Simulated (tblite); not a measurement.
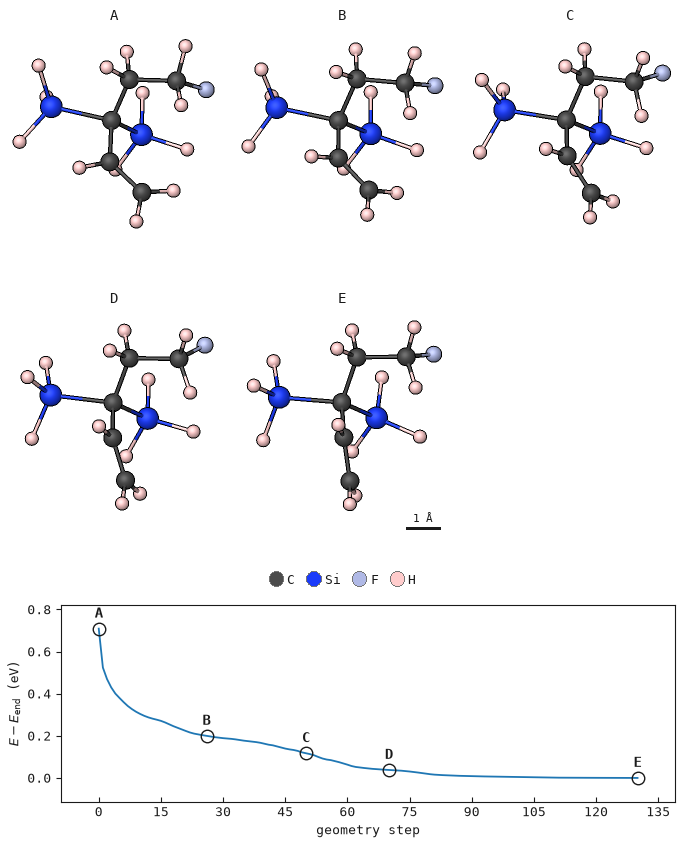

Frames of a relaxation of C₅H₁₃FSi₂, marked on the history of the run. A ball-and-stick model, seen at a tilt.

Theory: GFN2-xTB geometry optimisation, gas phase in tblite 0.8.0. 

**What happens along the run?**

The largest move after the best rigid fit is that of an H atom, 1.58 Å. Largest moves by element: H 1.58 Å, C 0.62 Å, F 0.59 Å, Si 0.22 Å. Among the contacts that change: C–C 1.471 → 1.533 Å, C–H 1.140 → 1.092 Å, C–Si 1.879 → 1.920 Å, C–C 1.485 → 1.522 Å. Bond angles that change, for instance: C–C–C 117.9° → 109.3°, C–C–Si 107.1° → 113.0°, C–C–C 117.5° → 113.2°. Among other motions, groups turn about C–C by about 60°, C–Si by about 50°. Over 130 geometry steps the energy falls by 0.709 eV. From step 0 to 26: an H atom moves most (0.43 Å), energy −0.509 eV. From step 26 to 50: an H atom moves most (0.47 Å), energy −0.082 eV. From step 50 to 70: an H atom moves most (0.60 Å), energy −0.079 eV. From step 70 to 130: an H atom moves most (0.39 Å), energy −0.038 eV.

```json
{"step": "0", "E − E(0), eV": "0.0000"}
{"step": "1", "E − E(0), eV": "-0.1849"}
{"step": "2", "E − E(0), eV": "-0.2397"}
{"step": "3", "E − E(0), eV": "-0.2788"}
{"step": "4", "E − E(0), eV": "-0.3082"}
{"step": "5", "E − E(0), eV": "-0.3290"}
{"step": "6", "E − E(0), eV": "-0.3489"}
{"step": "7", "E − E(0), eV": "-0.3672"}
{"step": "8", "E − E(0), eV": "-0.3820"}
{"step": "9", "E − E(0), eV": "-0.3946"}
{"step": "10", "E − E(0), eV": "-0.4051"}
{"step": "16", "E − E(0), eV": "-0.4453"}
{"step": "23", "E − E(0), eV": "-0.4985"}
{"step": "29", "E − E(0), eV": "-0.5179"}
{"step": "35", "E − E(0), eV": "-0.5319"}
{"step": "42", "E − E(0), eV": "-0.5540"}
{"step": "48", "E − E(0), eV": "-0.5806"}
{"step": "54", "E − E(0), eV": "-0.6168"}
{"step": "61", "E − E(0), eV": "-0.6524"}
{"step": "67", "E − E(0), eV": "-0.6673"}
{"step": "73", "E − E(0), eV": "-0.6745"}
{"step": "79", "E − E(0), eV": "-0.6887"}
{"step": "86", "E − E(0), eV": "-0.6982"}
{"step": "92", "E − E(0), eV": "-0.7015"}
{"step": "98", "E − E(0), eV": "-0.7036"}
{"step": "105", "E − E(0), eV": "-0.7061"}
{"step": "111", "E − E(0), eV": "-0.7076"}
{"step": "117", "E − E(0), eV": "-0.7082"}
{"step": "124", "E − E(0), eV": "-0.7087"}
{"step": "130", "E − E(0), eV": "-0.7089"}
```

The GFN2-xTB geometry optimisation behind this (21 atoms in its input) took 2 s on one thread of Arm Neoverse N1, with a peak memory of 0.18 GiB. The host was shared with other jobs.
